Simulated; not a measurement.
## Run report: C₂H₆S, frequency calculation

- system: C₂H₆S
- method: MP2/6-31G*, RHF

The geometry was optimised with MP2/6-31G*. Figures and captions count atoms from 1; the log counts them from 0 in places.

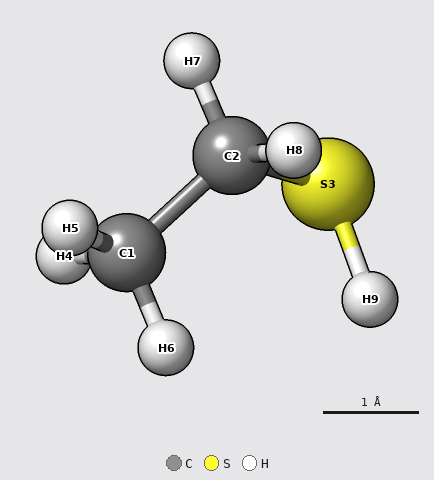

**Figure 1.** The structure (ball-and-stick view, seen at a tilt; atoms are numbered from 1 in the order of the input).

Input file
```yaml
crystal:
  periodic: [false, false, false]
  atoms:
    - {symbol: C, position_ang: [-0.681841, 0.353325, -0.578297]}
    - {symbol: C, position_ang: [0.647668, -0.226067, -0.116101]}
    - {symbol: S, position_ang: [0.545143, -1.132820, 1.460224]}
    - {symbol: H, position_ang: [-1.434291, -0.432363, -0.674367]}
    - {symbol: H, position_ang: [-0.564392, 0.846292, -1.548554]}
    - {symbol: H, position_ang: [-1.054968, 1.095076, 0.133561]}
    - {symbol: H, position_ang: [1.014745, -0.961455, -0.837119]}
    - {symbol: H, position_ang: [1.408863, 0.554191, -0.037447]}
    - {symbol: H, position_ang: [0.119073, -0.096199, 2.198099]}
basis:
  gaussian: {orbitals: "6-31G*"}
magnetization: {spin_polarized: false, initial_magnetization: 0}
correlation: {method: mp2}
phonons: {temperatures: {t_min: 298.15, t_max: 298.15, t_step: 1}}
```

Launched with:
```bash
dft run in.yaml --threads 1 --pin off --max-ram 3480MiB --events-out events.jsonl --progress --plain --runs-dir runs
```

The program's output
```
Functional definition: HF
  name "HF"
  exchange = exact_x
  correlation = 0
these checks for a lower state are left out or cut short: cluster_reference
710 factors; integrals over basis functions are off by at most 3.5e-4 eV
mean field evaluation 1: about -12971.1945 eV, gradient 2.1e1 eV
mean field evaluation 2: about -12971.2593 eV, gradient 2.1e1 eV
mean field evaluation 4: about -12972.6246 eV, gradient 2.1e0 eV
mean field evaluation 8: about -12972.6394 eV, gradient 1.2e-1 eV
mean field -12972.63943624 eV, -476.7357061110 hartree, gradient 6.2e-6 eV, S^2 0.000000; 0 other end points of the search recorded, 0 dependent functions left out
7 core orbitals not correlated: weight in the atoms' cores, before any rotation towards them, 1.000 or more for the frozen orbitals, at most 0.000 for the correlated occupied ones
reference -12972.63943624 eV, -476.7357061110 hartree; 10, 10 occupied and 44, 44 virtual orbitals, 710 factors
second order -10.46638438 eV of doubles, -0.00000000 eV of singles
the calculation of the forces begins
these checks for a lower state are left out or cut short: starts, cluster_reference, orbital_swaps, neighbouring_geometries, increment
710 factors; integrals over basis functions are off by at most 3.5e-4 eV
mean field evaluation 16: about -12972.6385 eV, gradient 1.4e-1 eV
mean field -12972.63853264 eV, -476.7356729044 hartree, gradient 1.8e-6 eV, S^2 0.000000; 0 other end points of the search recorded, 0 dependent functions left out
[... from here on the field's lines of each further geometry are left out, up to the last ...]
7 core orbitals not correlated: weight in the atoms' cores, before any rotation towards them, 1.000 or more for the frozen orbitals, at most 0.000 for the correlated occupied ones
reference -12972.63908518 eV, -476.7356932098 hartree; 10, 10 occupied and 44, 44 virtual orbitals, 710 factors
second order -10.46670243 eV of doubles, -0.00000000 eV of singles
the calculation of the forces begins
these checks for a lower state are left out or cut short: starts, cluster_reference, orbital_swaps, neighbouring_geometries, increment
710 factors; integrals over basis functions are off by at most 3.5e-4 eV
mean field -12972.63971757 eV, -476.7357164497 hartree, gradient 2.1e-6 eV, S^2 0.000000; 0 other end points of the search recorded, 0 dependent functions left out
7 core orbitals not correlated: weight in the atoms' cores, before any rotation towards them, 1.000 or more for the frozen orbitals, at most 0.000 for the correlated occupied ones
reference -12972.63971757 eV, -476.7357164497 hartree; 10, 10 occupied and 44, 44 virtual orbitals, 710 factors
second order -10.46607052 eV of doubles, -0.00000000 eV of singles
the calculation of the forces begins
Total energy: -12983.10582062 eV, -477.1203386426 hartree
Atom 0 at    -0.681841     0.353325    -0.578297 Å, force     0.000598    -0.000191     0.000533 eV/Å
Atom 1 at     0.647668    -0.226067    -0.116101 Å, force    -0.000372    -0.000542     0.000067 eV/Å
Atom 2 at     0.545143    -1.132820     1.460224 Å, force     0.000007     0.000056    -0.000277 eV/Å
Atom 3 at    -1.434291    -0.432363    -0.674367 Å, force     0.000088     0.000032     0.000075 eV/Å
Atom 4 at    -0.564392     0.846292    -1.548554 Å, force    -0.000043     0.000056     0.000054 eV/Å
Atom 5 at    -1.054968     1.095076     0.133561 Å, force    -0.000094     0.000130    -0.000141 eV/Å
Atom 6 at     1.014745    -0.961455    -0.837119 Å, force     0.000068    -0.000048    -0.000261 eV/Å
Atom 7 at     1.408863     0.554191    -0.037447 Å, force    -0.000115     0.000303     0.000060 eV/Å
Atom 8 at     0.119073    -0.096199     2.198099 Å, force    -0.000139     0.000204    -0.000111 eV/Å
Dipole moment:    -0.059697     0.319687    -0.195524 e Å
Vibrations: 229.46 280.49 341.32 704.31 769.68 907.70 1032.17 1113.65 1174.29 1330.97 1376.35 1472.61 1543.01 1555.66 1563.06 2778.64 3106.71 3135.46 3186.00 3194.74 3214.65 cm⁻¹, zero-point energy 2.108408 eV
Checks for a lower state left out: cluster_reference
```

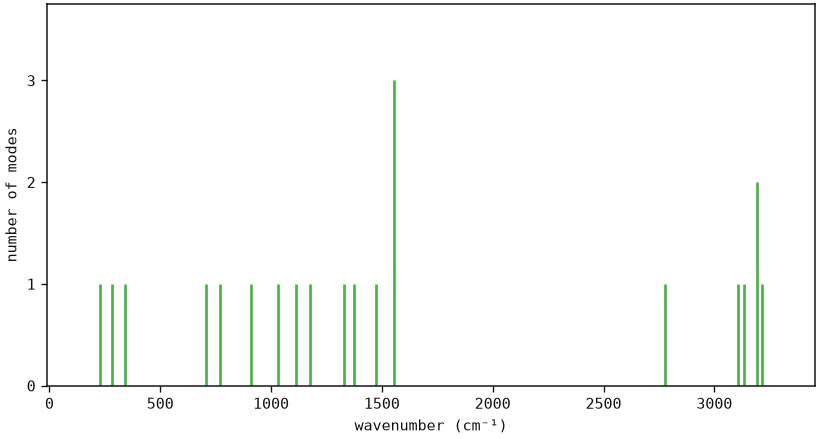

**Figure 2.** Harmonic vibrational wavenumbers from the force constants; neighbouring modes closer than 14 cm⁻¹ are counted in one stick. 21 modes from 229 to 3215 cm⁻¹, none imaginary.

Results in brief

| quantity | value |
| --- | --- |
| outcome | converged |
| total energy | −477.120339 hartree |
| SCF energy | −476.735706 hartree |
| MP2 energy | −477.120339 hartree |
| correlation energy | −0.384633 hartree |
| basis functions | 61 |
| largest force | 0.001 eV/Å |
| SCF solution under orbital rotations | stable |
| zero-point energy | 0.077483 hartree |
| wavenumbers, lowest and highest | 229 and 3215 cm⁻¹ |
| hardware | 1 thread of Arm Neoverse V1, 24 GiB of memory available, shared host |
| wall time | 71 s |
| peak memory | 0.12 GiB |
